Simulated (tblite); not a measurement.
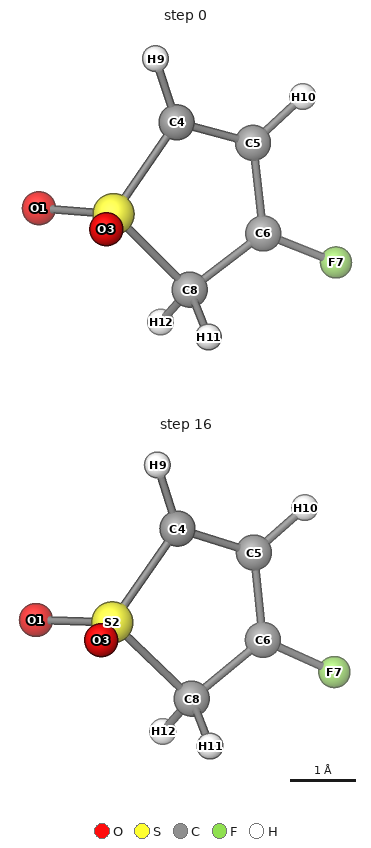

The structure of C4H4FO2S (multiplicity 2) before (top) and after (bottom) a relaxation, at one scale.

The picture is a ball-and-stick view, seen at a tilt.

Method: GFN2-xTB geometry optimisation, gas phase (tblite). 

Question: Describe what moved and what it gained.

Answer: The atom that moves furthest after the best rigid fit is O3 (0.086 Å). By element the largest moves are O 0.086 Å, H 0.051 Å, C 0.044 Å, F 0.030 Å, S 0.029 Å. Some distances before and after: C5–C6 1.436 → 1.379 Å, S2–C8 1.792 → 1.847 Å, S2–C4 1.736 → 1.780 Å, C4–C5 1.344 → 1.367 Å. Bond angles that change, for instance: O1–S2–O3 122.3° → 117.5°, F7–C6–C8 124.2° → 119.6°, C5–C6–C8 115.6° → 118.7°. Over 16 geometry steps the energy falls by 18.3 kJ/mol. The run took 0.08 s on 1 thread of Arm Neoverse V2 (shared host).
